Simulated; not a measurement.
# Cu, Cu45 slab, Cu44 slab: relaxing cell and atoms, single point and relaxing the atoms, part 2 of 3

The task, for Cu, Cu45 slab, Cu44 slab: 5 runs in a chain (relaxing cell and atoms, single point and relaxing the atoms).

DFT PBEsol, scalar-relativistic, plane waves, PAW.

## Step 3: Single point: mesh 12×12×10

It takes the final geometry of step 2.

The input, input.yaml:

```yaml
crystal:
  lattice:
    - [2.5251234834, 0.0, 0.0]
    - [0.0, 2.5251234834, 0.0]
    - [0.0, 0.0, 3.5484621979]
  atoms:
    - { symbol: Cu, position: [0.0, 0.0, 0.0] }
    - { symbol: Cu, position: [0.5, 0.5, 0.5] }
scf:
  occupations: { method: methfessel_paxton, width: 0.1 }
output:
  forces: true
  stress: true
  eigenvalues: true
hamiltonian:
  xc: pbesol
kpoints:
  mp_grid: { grid: [12, 12, 10] }
```

Started as:

```
$ dft run input.yaml --threads 4 --pin off --max-ram 14336MiB --backend cpu --events-out ev --progress --plain --runs-dir out
```

Output, cut to the lines that bear on the results:

```text
[...]
SCF converged after 6 iterations
Stability not checked: this state was not tested for a lower state beside it, because cold or Methfessel-Paxton smearing, or corrected tetrahedra, fill the levels in a way that the test cannot read (fill_not_monotonic; see scf.lower_state_search)
Free energy (F): -13177.544498 eV
[...]
E sigma→0 (E₀):  -13177.544285 eV
Entropy (-TS):   -0.000853 eV (-0.426 meV/atom)
Fermi energy:    17.467986 eV
[...]
--- Forces (eV/Å), atoms counted from 1 ---
  atom   1  Cu     0.00000000    -0.00000000     0.00000000
  atom   2  Cu    -0.00000000    -0.00000000     0.00000000
[...]
--- Stress (GPa, compression-positive) ---
       -0.227564       0.000000       0.000000
       -0.000000      -0.227564       0.000000
        0.000000       0.000000       0.464868
  P = ⅓ Tr σ = 0.0032 GPa (0.032 kbar)
--- Band table (eV; the first three rows and the last of 168) ---
[... band rows left out ...]
[...]
```

Run time: 2.1 s. Hardware: 4 threads of Intel Xeon Platinum 8259CL at 2.50GHz (Skylake/Cascade Lake), shared host; peak memory 0.5 GiB.

## Step 4: Relaxing the atoms: Cu45 slab

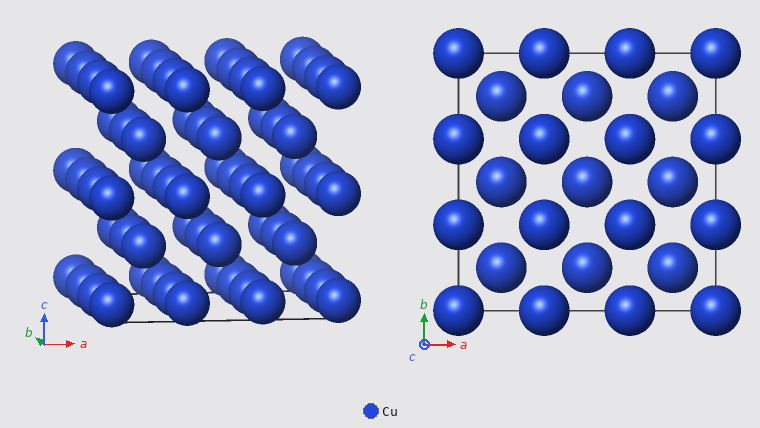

The structure of this step (copper blue).

It takes the final geometry of step 2: a supercell is built; 9 atoms are removed; 9.2 Å of vacuum is added.

The input, input.yaml:

```yaml
crystal:
  lattice:
    - [7.5753704503, 0.0, 0.0]
    - [0.0, 7.5753704503, 0.0]
    - [0.0, 0.0, 19.8453865937]
  atoms:
    - { symbol: Cu, position: [0.0, 0.0, 0.0] }
    - { symbol: Cu, position: [0.0, 0.0, 0.1788053955] }
    - { symbol: Cu, position: [0.0, 0.0, 0.3576107909] }
    - { symbol: Cu, position: [0.0, 0.3333333333, 0.0] }
    - { symbol: Cu, position: [0.0, 0.3333333333, 0.1788053955] }
    - { symbol: Cu, position: [0.0, 0.3333333333, 0.3576107909] }
    - { symbol: Cu, position: [0.0, 0.6666666667, 0.0] }
    - { symbol: Cu, position: [0.0, 0.6666666667, 0.1788053955] }
    - { symbol: Cu, position: [0.0, 0.6666666667, 0.3576107909] }
    - { symbol: Cu, position: [0.3333333333, 0.0, 0.0] }
    - { symbol: Cu, position: [0.3333333333, 0.0, 0.1788053955] }
    - { symbol: Cu, position: [0.3333333333, 0.0, 0.3576107909] }
    - { symbol: Cu, position: [0.3333333333, 0.3333333333, 0.0] }
    - { symbol: Cu, position: [0.3333333333, 0.3333333333, 0.1788053955] }
    - { symbol: Cu, position: [0.3333333333, 0.3333333333, 0.3576107909] }
    - { symbol: Cu, position: [0.3333333333, 0.6666666667, 0.0] }
    - { symbol: Cu, position: [0.3333333333, 0.6666666667, 0.1788053955] }
    - { symbol: Cu, position: [0.3333333333, 0.6666666667, 0.3576107909] }
    - { symbol: Cu, position: [0.6666666667, 0.0, 0.0] }
    - { symbol: Cu, position: [0.6666666667, 0.0, 0.1788053955] }
    - { symbol: Cu, position: [0.6666666667, 0.0, 0.3576107909] }
    - { symbol: Cu, position: [0.6666666667, 0.3333333333, 0.0] }
    - { symbol: Cu, position: [0.6666666667, 0.3333333333, 0.1788053955] }
    - { symbol: Cu, position: [0.6666666667, 0.3333333333, 0.3576107909] }
    - { symbol: Cu, position: [0.6666666667, 0.6666666667, 0.0] }
    - { symbol: Cu, position: [0.6666666667, 0.6666666667, 0.1788053955] }
    - { symbol: Cu, position: [0.6666666667, 0.6666666667, 0.3576107909] }
    - { symbol: Cu, position: [0.1666666667, 0.1666666667, 0.0894026977] }
    - { symbol: Cu, position: [0.1666666667, 0.1666666667, 0.2682080932] }
    - { symbol: Cu, position: [0.1666666667, 0.5, 0.0894026977] }
    - { symbol: Cu, position: [0.1666666667, 0.5, 0.2682080932] }
    - { symbol: Cu, position: [0.1666666667, 0.8333333333, 0.0894026977] }
    - { symbol: Cu, position: [0.1666666667, 0.8333333333, 0.2682080932] }
    - { symbol: Cu, position: [0.5, 0.1666666667, 0.0894026977] }
    - { symbol: Cu, position: [0.5, 0.1666666667, 0.2682080932] }
    - { symbol: Cu, position: [0.5, 0.5, 0.0894026977] }
    - { symbol: Cu, position: [0.5, 0.5, 0.2682080932] }
    - { symbol: Cu, position: [0.5, 0.8333333333, 0.0894026977] }
    - { symbol: Cu, position: [0.5, 0.8333333333, 0.2682080932] }
    - { symbol: Cu, position: [0.8333333333, 0.1666666667, 0.0894026977] }
    - { symbol: Cu, position: [0.8333333333, 0.1666666667, 0.2682080932] }
    - { symbol: Cu, position: [0.8333333333, 0.5, 0.0894026977] }
    - { symbol: Cu, position: [0.8333333333, 0.5, 0.2682080932] }
    - { symbol: Cu, position: [0.8333333333, 0.8333333333, 0.0894026977] }
    - { symbol: Cu, position: [0.8333333333, 0.8333333333, 0.2682080932] }
scf:
  occupations: { method: methfessel_paxton, width: 0.1 }
output:
  forces: true
  stress: false
  eigenvalues: true
hamiltonian:
  xc: pbesol
kpoints:
  mp_grid: { grid: [4, 4, 1] }
relax:
  f_tol: 0.01
  adjacent_minimum: "off"
  constraints:
    - { sites: [0, 3, 6, 9, 12, 15, 18, 21, 24, 27, 29, 31, 33, 35, 37, 39, 41, 43] }
```

Started as:

```
$ dft run input.yaml --threads 4 --pin off --max-ram 14336MiB --backend cpu --events-out ev --progress --plain --runs-dir out
```

Output, cut to the lines that bear on the results:

```text
Warning: crystal.symmetry: narrowed to the stabiliser of the relax constraints — unitary ops 144 → 72; lowered at sites 0, 2, 3, 5, 6, 8, 9, 11, 12, 14, 15, 17, 18, 20, 21, 23, 24, 26, 27, 28, 29, 30, 31, 32, 33, 34, 35, 36, 37, 38, 39, 40, 41, 42, 43, 44 (the operations that carried what [...]
Warning: RAYON_NUM_THREADS=4 ignored (pool sized by the plan → 4); use --threads N
[...]
Pseudopotentials: kind: paw
Pseudopotential: Cu, paw, valence charge 19, recommended cutoff 420 eV (normal), Cu.paw
Functional definition: PBEsol
[...]
Crystal: 45 atoms, lattice volume = 1138.852 Å³
[...]
    - { symbol: Cu, position: [0.5, 0.5, 0.26915437912707296] }
    - { symbol: Cu, position: [0.5, 0.8333333333333333, 0.08940269771] }
    - { symbol: Cu, position: [0.5, 0.8333333333333333, 0.26915437912707296] }
    - { symbol: Cu, position: [0.8333333333333333, 0.16666666666666666, 0.08940269771] }
    - { symbol: Cu, position: [0.8333333333333333, 0.16666666666666666, 0.26915437912707296] }
    - { symbol: Cu, position: [0.8333333333333333, 0.5, 0.08940269771] }
    - { symbol: Cu, position: [0.8333333333333333, 0.5, 0.26915437912707296] }
    - { symbol: Cu, position: [0.8333333333333333, 0.8333333333333333, 0.08940269771] }
    - { symbol: Cu, position: [0.8333333333333333, 0.8333333333333333, 0.26915437912707296] }
```

Wall time 9.8 min (4 threads of Intel Xeon Platinum 8259CL at 2.50GHz (Skylake/Cascade Lake), shared host); peak memory 8.3 GiB.

Relaxation path:

```
step  energy from step 1 (eV/cell)  largest force component (eV/Å)
   1                        0.0000                          0.2543
   2                       -0.0317                          0.1710
   3                       -0.0551                          0.0069
   4                       -0.0551                          0.0069
```

Step 1 is the start.

Atoms 1, 4, 7, 10, 13, 16, 19, 22, 25, 28, 30, 32, 34, 36, 38, 40, 42, 44 (counted from 1; the input counts from 0) are held at their places.

(Continued in part 3 of 3.)
